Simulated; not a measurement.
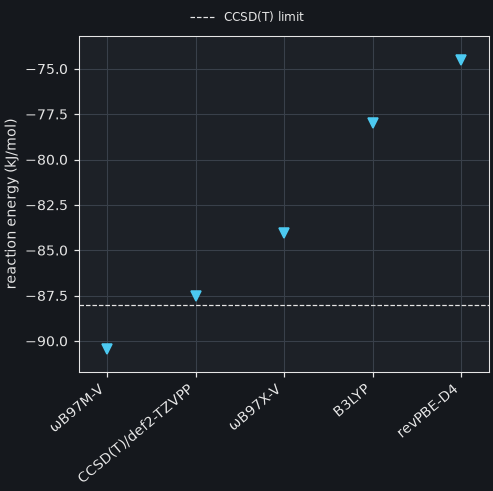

Electronic reaction energy of Si₂H₄OClF (O[SiH](F)[SiH2]Cl) + GeH₄S ([SH][GeH3]) → GeSiH₅SOF (O[SiH](F)[S][GeH3]) + SiH₃Cl ([SiH3]Cl) (SMILES in brackets) at several levels (functionals in def2-TZVPP unless a basis is named), isolated molecules at PBE0-D4 triple-zeta geometries, minima by their frequencies, no zero-point or thermal terms. The line is frozen-core CCSD(T) at the basis limit (MP2 extrapolated from triple and quadruple zeta, plus CCSD(T) less MP2 in a smaller set). No dispersion term is added to B3LYP. The distance of CCSD(T)/def2-TZVPP to the limit includes basis error.

**What range do the values span, the line included?**

From −90.4 kJ/mol (ωB97M-V) to −74.5 kJ/mol (revPBE-D4).

**Give the values.**

| level | kJ/mol | less CCSD(T) limit |
| --- | --- | --- |
| ωB97M-V | −90.4 | −2.4 |
| CCSD(T)/def2-TZVPP | −87.5 | 0.5 |
| ωB97X-V | −84.1 | 4.0 |
| B3LYP | −78.0 | 10.0 |
| revPBE-D4 | −74.5 | 13.5 |
| CCSD(T) limit | −88.0 | 0.0 |

Note: no scalar relativity up to krypton; outer-core shells are correlated without core-valence functions, which makes the correlated values less sure; one conformer of each flexible molecule.
